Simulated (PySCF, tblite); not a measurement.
# CH3O+: deprotonation

Wanted: deprotonation for CH3O+ (`C=[OH+]`).

Programs: tblite 0.8.0 and PySCF 2.14.0, with routines of our own; each step states its level. All values are computed. Atoms count from 0.

## 1. The starting structure

5 atoms, charge 1, multiplicity 1; geometry from: start built from the parent or by distance geometry.

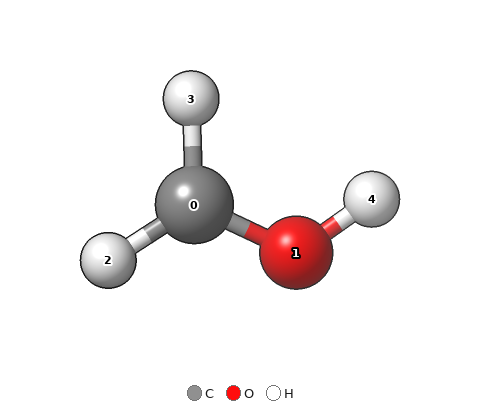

The starting geometry (carbon grey, oxygen red, hydrogen white).

## 2. Relaxing the molecule with GFN2-xTB

Job settings and geometry (Å):

```
{"job": {"kind": "relax", "xc": "GFN2-xTB", "basis": "xTB"}, "charge": 1, "multiplicity": 1}
C     -0.394400    -0.062300     0.000600
O      0.740200    -0.436200    -0.012900
H     -1.230900    -0.752300     0.043200
H     -0.560700     1.039200    -0.054700
H      1.463100     0.217400    -0.010600
```

Launch:

```sh
$ OMP_NUM_THREADS=1 python redox_run.py task.json out
```

The driver reads the jobs from task.json and runs them one after another.

Standard output:

```text
step      E/eV     max force
  0    -195.54592    2.586
  1    -195.57865    2.375
  2    -195.62158    0.592
  3    -195.63102    0.442
  4    -195.64808    0.655
  5    -195.65789    0.508
  6    -195.66222    0.208
  7    -195.66408    0.149
  8    -195.66486    0.096
  9    -195.66527    0.072
 10    -195.66539    0.029
 11    -195.66542    0.022
 12    -195.66544    0.017
 13    -195.66546    0.011
 14    -195.66546    0.006
```

Hardware: 1 thread of Arm Neoverse N1, shared host.

Step by step:

| step | energy from step 0 (eV) | largest force (eV/Å) |
| --- | --- | --- |
| 0 | 0.0000 | 2.5859 |
| 1 | -0.0327 | 2.3752 |
| 2 | -0.0757 | 0.5925 |
| 3 | -0.0851 | 0.4418 |
| 4 | -0.1022 | 0.6554 |
| 5 | -0.1120 | 0.5083 |
| 6 | -0.1163 | 0.2083 |
| 7 | -0.1182 | 0.1486 |
| 8 | -0.1189 | 0.0961 |
| 9 | -0.1193 | 0.0715 |
| 10 | -0.1195 | 0.0288 |
| 11 | -0.1195 | 0.0224 |
| 12 | -0.1195 | 0.0171 |
| 13 | -0.1195 | 0.0114 |
| 14 | -0.1195 | 0.0058 |

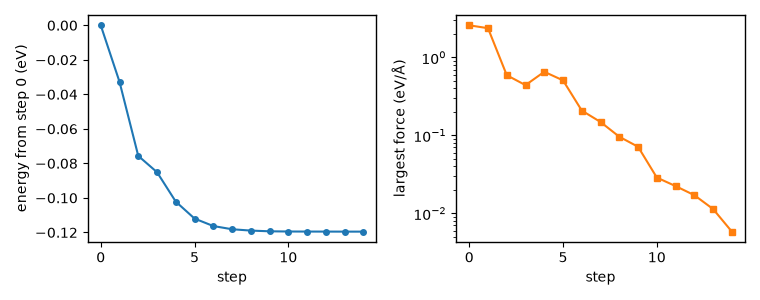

Energy and largest force along the relaxation.

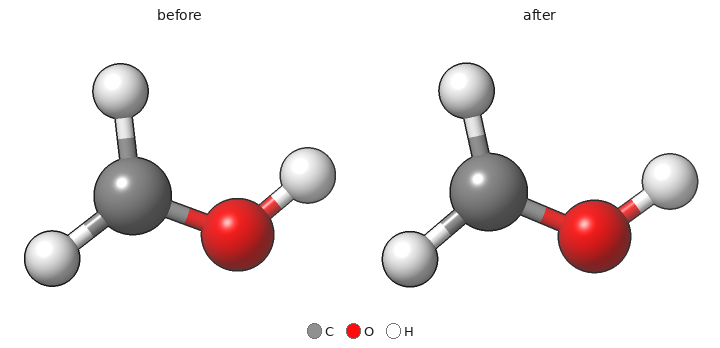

Before and after, at one scale.

Distances of close pairs at the start and the end, largest changes first:

| bond | before (Å) | after (Å) | change (Å) |
| --- | --- | --- | --- |
| C0–O1 | 1.195 | 1.222 | +0.027 |
| O1–H4 | 0.975 | 0.993 | +0.019 |
| C0–H3 | 1.115 | 1.099 | -0.017 |
| C0–H2 | 1.085 | 1.100 | +0.015 |

The next job starts from the end point, and lists it.

## 3. Harmonic vibrations with GFN2-xTB

Job settings and geometry (Å):

```
{"job": {"kind": "ir", "xc": "GFN2-xTB", "basis": "xTB"}, "charge": 1, "multiplicity": 1}
C     -0.393176    -0.012785    -0.003688
O      0.749825    -0.444606     0.008108
H     -1.208535    -0.750554     0.034223
H     -0.665749     1.050529    -0.048596
H      1.534879     0.163121    -0.024416
```

Standard output:

```text
mode    cm-1     km/mol
  1    1011.1    119.83
  2    1012.6    109.98
  3    1084.6    106.43
  4    1199.6    102.35
  5    1348.3     48.08
  6    1665.0     84.47
  7    2902.2     40.56
  8    2926.1     34.37
  9    3086.6    199.47
ZPE 97.113  H(298)-E 107.358  G(298)-E 39.348 kJ/mol  S 228.10 J/(mol K)
```

Hardware: 1 thread of Arm Neoverse N1, shared host.

Which atoms move in the most intense modes:

| cm⁻¹ | km/mol | atoms |
| --- | --- | --- |
| 1011 | 119.8 | H4 50 %, H2 25 %, H3 20 % |
| 1013 | 110.0 | H4 56 %, H3 26 % |
| 1085 | 106.4 | H2 48 %, H3 22 %, C0 20 % |
| 1200 | 102.3 | H4 38 %, H2 19 %, C0 17 %, O1 14 % |
| 1348 | 48.1 | H3 52 %, H2 42 % |
| 1665 | 84.5 | C0 55 %, O1 39 % |
| 2902 | 40.6 | H2 68 %, H3 27 % |
| 3087 | 199.5 | H4 94 % |

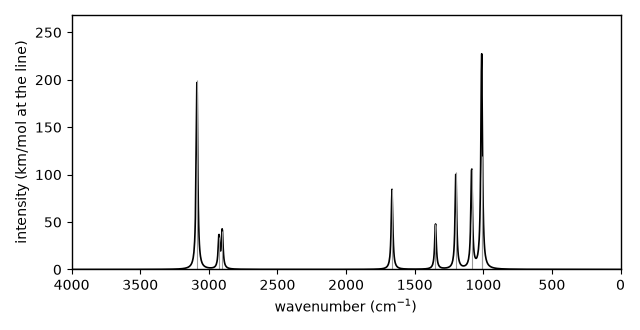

The infrared spectrum from these modes, unscaled. Lines are broadened to a width of 14 cm⁻¹ (Lorentzian).

## 4. Optimising the geometry at PBE0-D3(BJ)/ma-def2-SVP

Job settings and geometry (Å):

```
{"job": {"xc": "PBE0", "basis": "ma-def2-SVP", "d3": "d3bj", "grid": 1, "kind": "geom"}, "charge": 1, "multiplicity": 1}
C     -0.393176    -0.012785    -0.003688
O      0.749825    -0.444606     0.008108
H     -1.208535    -0.750554     0.034223
H     -0.665749     1.050529    -0.048596
H      1.534879     0.163121    -0.024416
```

Standard output:

```text
step   0  E = -114.57064135  max force = 0.028110
step   1  E = -114.57199097  max force = 0.003948
step   2  E = -114.57203665  max force = 0.000420
step   3  E = -114.57203603  max force = 0.000117
optimisation converged
```

It took 2.9 s on 1 thread of Arm Neoverse N1, shared host.

Relaxation path:

| step | energy from step 0 (eV) | largest force component (eV/Å) |
| --- | --- | --- |
| 0 | 0.0000 | 1.4455 |
| 1 | -0.0367 | 0.2030 |
| 2 | -0.0380 | 0.0216 |
| 3 | -0.0380 | 0.0060 |

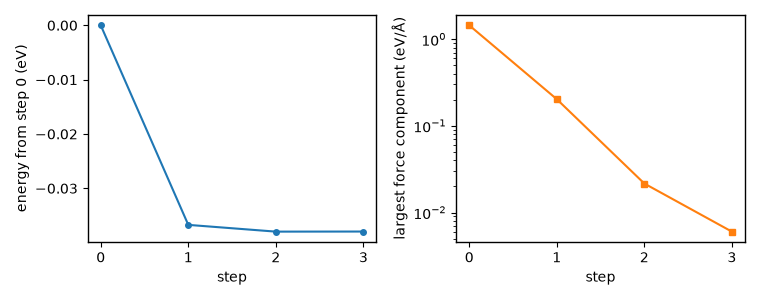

Energy and largest force along the relaxation.

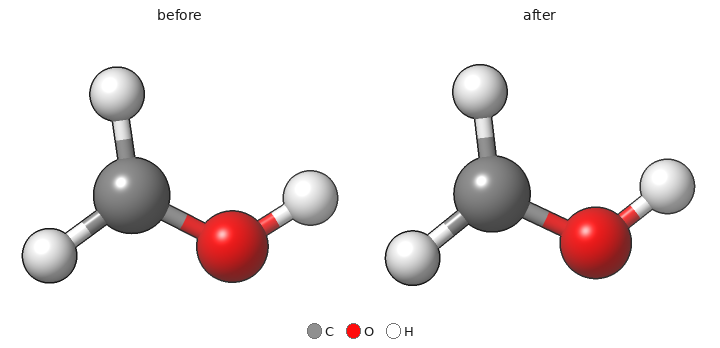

Before and after, at one scale.

Distances of close pairs at the start and the end, largest changes first:

| bond | before (Å) | after (Å) | change (Å) |
| --- | --- | --- | --- |
| C0–O1 | 1.222 | 1.240 | +0.018 |
| O1–H4 | 0.993 | 0.984 | -0.010 |
| C0–H3 | 1.099 | 1.104 | +0.006 |
| C0–H2 | 1.100 | 1.102 | +0.002 |

The end geometry stands in the next job.

| at the end point | value |
| --- | --- |
| point group (found at 0.08 Å tolerance) | Cs |
| rotational constants (GHz, main isotopes) | 197.1, 34.620, 29.448 |

## 5. Harmonic vibrations (CH₃O+): PBE0-D3(BJ)/ma-def2-SVP

Job settings and geometry (Å):

```
{"job": {"xc": "PBE0", "basis": "ma-def2-SVP", "d3": "d3bj", "grid": 2, "kind": "hessian"}, "charge": 1, "multiplicity": 1}
C     -0.400731    -0.033401    -0.005639
O      0.770572    -0.438689     0.012394
H     -1.181857    -0.810080     0.027397
H     -0.647103     1.041898    -0.053031
H      1.476663     0.245769    -0.016356
```

Standard output:

```text
coarse grid: 4032 points
cycle   1  E = -114.5066488048  dE =  5.407e-01  |g| = 4.404e-01  |ddm| = 2.041e+00
cycle   2  E = -114.4397750397  dE =  6.687e-02  |g| = 7.541e-01  |ddm| = 7.743e-01
cycle   3  E = -114.5498971598  dE = -1.101e-01  |g| = 8.699e-02  |ddm| = 5.075e-01
cycle   4  E = -114.5513217328  dE = -1.425e-03  |g| = 1.773e-02  |ddm| = 6.706e-02
cycle   5  E = -114.5513893675  dE = -6.763e-05  |g| = 3.622e-03  |ddm| = 1.715e-02
cycle   6  E = -114.5513923396  dE = -2.972e-06  |g| = 3.217e-04  |ddm| = 3.435e-03
final grid: 38536 points
cycle   7  E = -114.5720502034  dE = -2.576e-06  |g| = 7.349e-03  |ddm| = 1.236e-02
cycle   8  E = -114.5720278291  dE =  2.237e-05  |g| = 1.307e-02  |ddm| = 1.254e-02
cycle   9  E = -114.5720607283  dE = -3.290e-05  |g| = 5.312e-04  |ddm| = 8.073e-03
cycle  10  E = -114.5720607922  dE = -6.391e-08  |g| = 5.885e-05  |ddm| = 4.636e-04
cycle  11  E = -114.5720607930  dE = -7.435e-10  |g| = 8.045e-06  |ddm| = 5.543e-05
cycle  12  E = -114.5720607930  dE = -1.344e-11  |g| = 1.119e-06  |ddm| = 6.742e-06
converged SCF energy = -114.5720607930

mode    cm-1
  1    1026.8
  2    1087.2
  3    1236.3
  4    1350.3
  5    1471.5
  6    1719.1
  7    3102.1
  8    3255.4
  9    3626.6
ZPE 106.918  H(298)-E 117.072  G(298)-E 49.084 kJ/mol  S 228.03 J/(mol K)
```

It took 12 s on 1 thread of Arm Neoverse N1, shared host; peak memory 0.61 GiB.

Zero-point energy 106.92 kJ/mol (xTB gave 97.11).

## 6. Single point (CH3O+): wB97X-D3(BJ)/ma-def2-TZVP

Geometry: PBE0-D3(BJ)/ma-def2-SVP.

Job settings and geometry (Å):

```
{"job": {"kind": "sp", "xc": "wB97X", "basis": "ma-def2-TZVP", "d3": "d3bj", "grid": 2}, "charge": 1, "multiplicity": 1}
C     -0.400731    -0.033401    -0.005639
O      0.770572    -0.438689     0.012394
H     -1.181857    -0.810080     0.027397
H     -0.647103     1.041898    -0.053031
H      1.476663     0.245769    -0.016356
```

Standard output:

```text
coarse grid: 4032 points
cycle   1  E = -114.7948061476  dE =  5.717e-01  |g| = 5.360e-01  |ddm| = 1.395e+00
cycle   2  E = -114.8137852863  dE = -1.898e-02  |g| = 5.542e-01  |ddm| = 5.107e-01
cycle   3  E = -114.8652906074  dE = -5.151e-02  |g| = 8.639e-02  |ddm| = 2.442e-01
cycle   4  E = -114.8664782326  dE = -1.188e-03  |g| = 1.946e-02  |ddm| = 4.803e-02
cycle   5  E = -114.8665585732  dE = -8.034e-05  |g| = 3.527e-03  |ddm| = 1.536e-02
cycle   6  E = -114.8665619258  dE = -3.353e-06  |g| = 8.965e-04  |ddm| = 3.935e-03
final grid: 38536 points
cycle   7  E = -114.8645861745  dE = -1.643e-05  |g| = 3.599e-03  |ddm| = 1.393e-02
cycle   8  E = -114.8645855638  dE =  6.107e-07  |g| = 4.096e-03  |ddm| = 2.726e-03
cycle   9  E = -114.8645882415  dE = -2.678e-06  |g| = 2.123e-04  |ddm| = 1.616e-03
cycle  10  E = -114.8645882524  dE = -1.088e-08  |g| = 5.843e-05  |ddm| = 1.606e-04
cycle  11  E = -114.8645882534  dE = -9.788e-10  |g| = 1.256e-05  |ddm| = 4.529e-05
converged SCF energy = -114.8645882534
```

Wall time 2.3 s (1 thread of Arm Neoverse N1, shared host).

Orbitals, density, ELF and potential are computed afterwards from the orbital file.

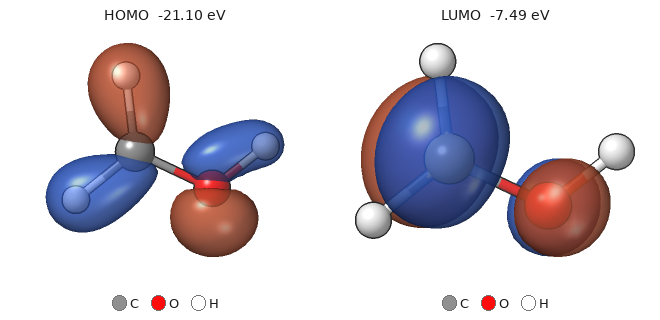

Frontier orbitals at wB97X/ma-def2-TZVP; each surface holds 70 % of the orbital's density, blue and red mark the sign.

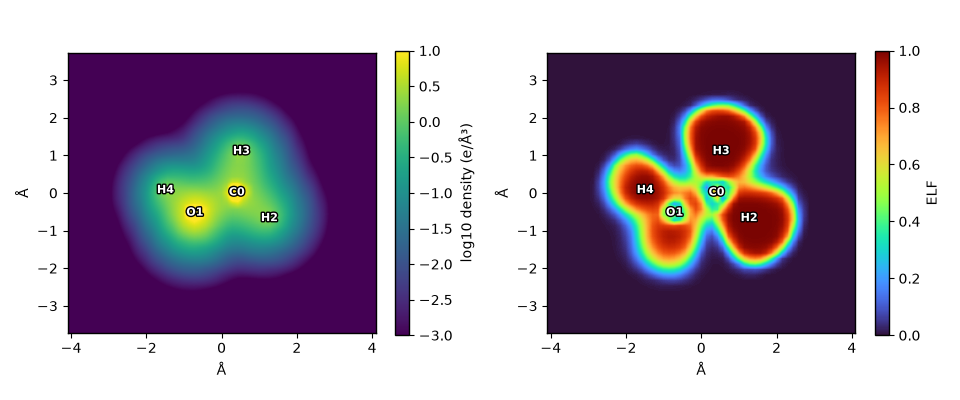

Density (left) and ELF (right) in a plane through or near 5 of the atoms.

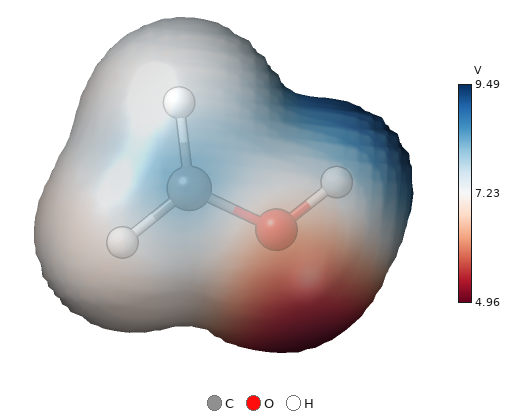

Electrostatic potential on the surface of density 0.002 e/bohr³; red is low, blue high. It runs from 4.96 V near O1 to 9.49 V near H4.

## 7. Optimising the geometry at PBE0-D3(BJ)/ma-def2-SVP

This step treats CH₂O, `C=O`.

Job settings and geometry (Å):

```
{"job": {"xc": "PBE0", "basis": "ma-def2-SVP", "d3": "d3bj", "grid": 1, "kind": "geom"}, "charge": 0, "multiplicity": 1}
C     -0.358826    -0.057897    -0.016059
O      0.781872    -0.404213    -0.010285
H     -1.200012    -0.770269     0.030397
H     -0.661685     1.001652    -0.068640
```

Standard output:

```text
step   0  E = -114.29142448  max force = 0.010959
step   1  E = -114.29180840  max force = 0.000745
step   2  E = -114.29181003  max force = 0.000075
optimisation converged
```

Wall time 1.5 s (1 thread of Arm Neoverse N1, shared host).

Relaxation path:

| step | energy from step 0 (eV) | largest force component (eV/Å) |
| --- | --- | --- |
| 0 | 0.0000 | 0.5635 |
| 1 | -0.0104 | 0.0383 |
| 2 | -0.0105 | 0.0039 |

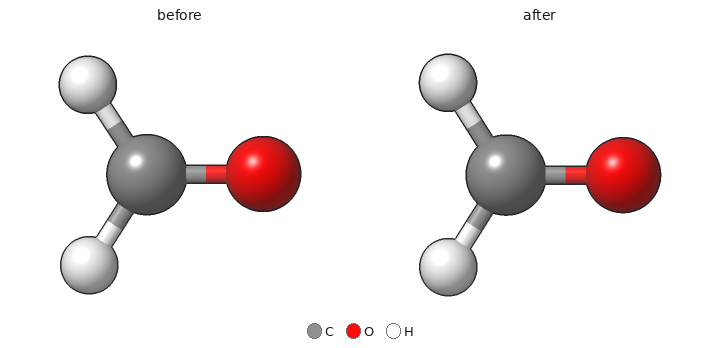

Before and after, at one scale.

Close pairs (by a distance rule), those that changed most:

| bond | before (Å) | after (Å) | change (Å) |
| --- | --- | --- | --- |
| C0–H3 | 1.103 | 1.118 | +0.015 |
| C0–H2 | 1.103 | 1.118 | +0.014 |
| C0–O1 | 1.192 | 1.198 | +0.006 |

The final coordinates are the input of the step that follows.

| at the end point | value |
| --- | --- |
| point group (found at 0.08 Å tolerance) | C2v |
| rotational constants (GHz, main isotopes) | 279.6, 39.130, 34.327 |
| dipole moment (D) | 2.47 |

## 8. Harmonic vibrations (CH2O, C=O): PBE0-D3(BJ)/ma-def2-SVP

Job settings and geometry (Å):

```
{"job": {"xc": "PBE0", "basis": "ma-def2-SVP", "d3": "d3bj", "grid": 2, "kind": "hessian"}, "charge": 0, "multiplicity": 1}
C     -0.361822    -0.056814    -0.016172
O      0.782254    -0.412571    -0.013256
H     -1.209651    -0.783528     0.033293
H     -0.648351     1.022387    -0.068528
```

Standard output:

```text
coarse grid: 3416 points
cycle   1  E = -114.1770392410  dE =  1.950e-01  |g| = 6.602e-01  |ddm| = 1.929e+00
cycle   2  E = -113.8157942405  dE =  3.612e-01  |g| = 1.491e+00  |ddm| = 1.827e+00
cycle   3  E = -114.2696041702  dE = -4.538e-01  |g| = 2.475e-02  |ddm| = 1.299e+00
cycle   4  E = -114.2697081170  dE = -1.039e-04  |g| = 1.442e-02  |ddm| = 3.810e-02
cycle   5  E = -114.2697528636  dE = -4.475e-05  |g| = 4.497e-03  |ddm| = 1.299e-02
cycle   6  E = -114.2697570617  dE = -4.198e-06  |g| = 1.122e-03  |ddm| = 4.207e-03
final grid: 33160 points
cycle   7  E = -114.2918032467  dE =  9.888e-06  |g| = 1.050e-02  |ddm| = 1.342e-02
cycle   8  E = -114.2917336981  dE =  6.955e-05  |g| = 2.165e-02  |ddm| = 2.122e-02
cycle   9  E = -114.2918243716  dE = -9.067e-05  |g| = 5.018e-04  |ddm| = 1.512e-02
cycle  10  E = -114.2918244348  dE = -6.320e-08  |g| = 5.537e-05  |ddm| = 5.262e-04
cycle  11  E = -114.2918244356  dE = -7.894e-10  |g| = 8.607e-06  |ddm| = 7.260e-05
cycle  12  E = -114.2918244356  dE = -1.836e-11  |g| = 5.728e-07  |ddm| = 1.458e-05
converged SCF energy = -114.2918244356

mode    cm-1
  1    1196.4
  2    1260.0
  3    1521.6
  4    1879.1
  5    2919.6
  6    2996.8
ZPE 70.422  H(298)-E 80.431  G(298)-E 15.232 kJ/mol  S 218.68 J/(mol K)
```

It took 7.8 s on 1 thread of Arm Neoverse N1, shared host; peak memory 0.58 GiB.

Zero-point energy 70.42 kJ/mol (xTB gave 67.07).

(Continued in part 2 of 3.)
